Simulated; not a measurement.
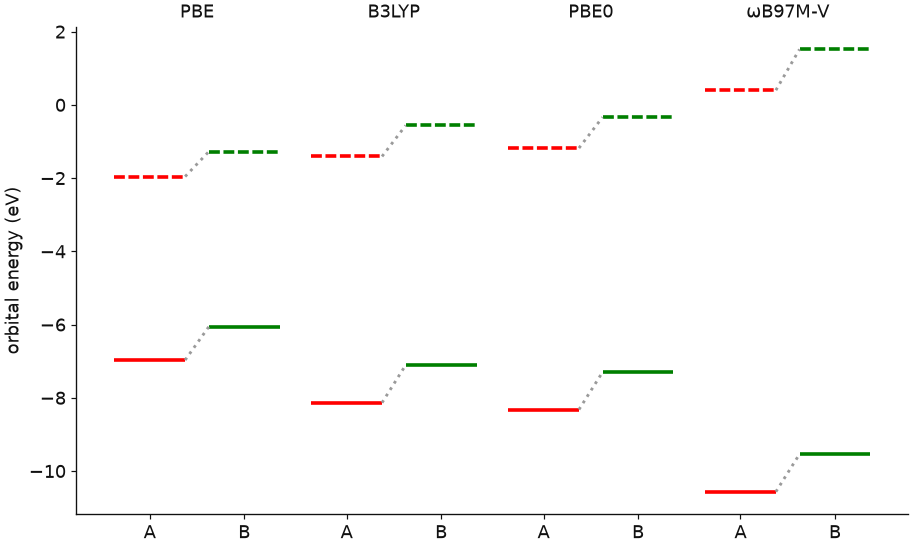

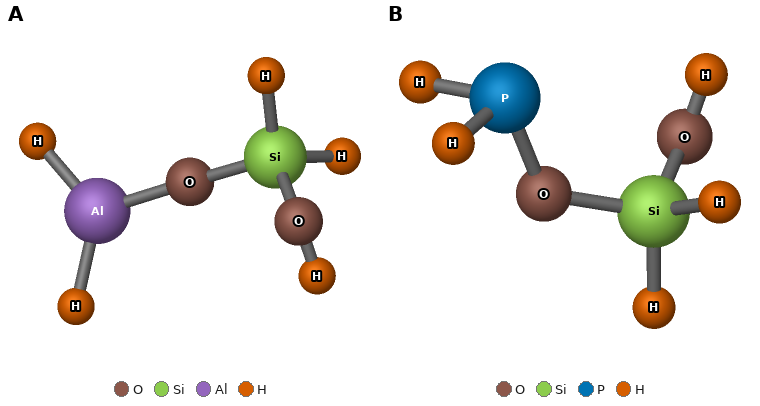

One change: A, AlSiH₅O₂ (SMILES O[SiH2][O][AlH2]), becomes B, SiPH₅O₂ (SMILES O[SiH2]OP). AlH₂ on O is replaced by PH₂. HOMO (solid) and LUMO (dashed) computed in def2-TZVPP at PBE0-D4/def2-TZVP geometries, both minima by their frequencies, gas phase. Empty levels above zero depend strongly on the basis.

What does the change do to HOMO and LUMO?

PBE: the HOMO rises by 0.91 eV, the LUMO rises by 0.68 eV, and the separation goes from 5.01 to 4.78 eV. B3LYP: the HOMO rises by 1.03 eV, the LUMO rises by 0.85 eV, and the separation goes from 6.73 to 6.54 eV. PBE0: the HOMO rises by 1.02 eV, the LUMO rises by 0.84 eV, and the separation goes from 7.14 to 6.96 eV. ωB97M-V: the HOMO rises by 1.03 eV, the LUMO rises by 1.12 eV, and the separation goes from 10.97 to 11.06 eV.

Do the functionals agree on the effect?

They agree on the direction for both levels; the HOMO shift lies between 0.91 and 1.03 eV and the LUMO shift between 0.68 and 1.12 eV, while the separations themselves differ by up to 6.3 eV between functionals.

Note: one conformer of each flexible molecule.
